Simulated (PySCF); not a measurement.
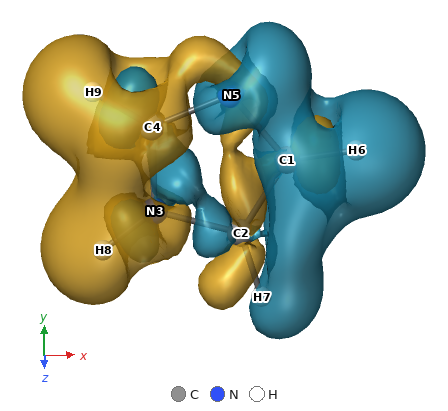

Figure. C3H4N2, SMILES `c1c[nH]cn1`. Change of the electron density in a uniform field of 0.41 V/Å, surfaces at ±0.002 e/Å³ (yellow: gain, teal: loss).

Method: PBE0/aug-cc-pVDZ; geometry: GFN2-xTB; program: PySCF. No frequency check shows the geometry to be a minimum.

Cartesian coordinates (Å):

```
C1       1.1591    0.1208    0.0000
C2       0.4567   -1.0488    0.0000
N3      -0.8611   -0.6866    0.0000
C4      -0.8913    0.6681    0.0000
N5       0.3058    1.1781    0.0000
H6       2.2197    0.2702    0.0000
H7       0.7699   -2.0723    0.0000
H8      -1.6491   -1.3130    0.0000
H9      -1.8008    1.2347    0.0000
```

**Along which Cartesian direction does the field point?**

Along +x: electrons gather on the −x side, against the field.

**How large is the response?**

The induced dipole is 1.13 D (along the field); α along this axis, from the fields in both directions, is 55 bohr³ (8.2 Å³).

**Which atoms gain and lose the most charge?**

Electrons gather most on C4 (Hirshfeld charge changes by −0.018 e) and leave C1 most (+0.020 e); 0.096 electrons are displaced in all.

The PySCF run behind this (9 atoms in its input) needed 41 s of wall time on one thread of Arm Neoverse V1. The host was shared with other jobs, which can slow a run.
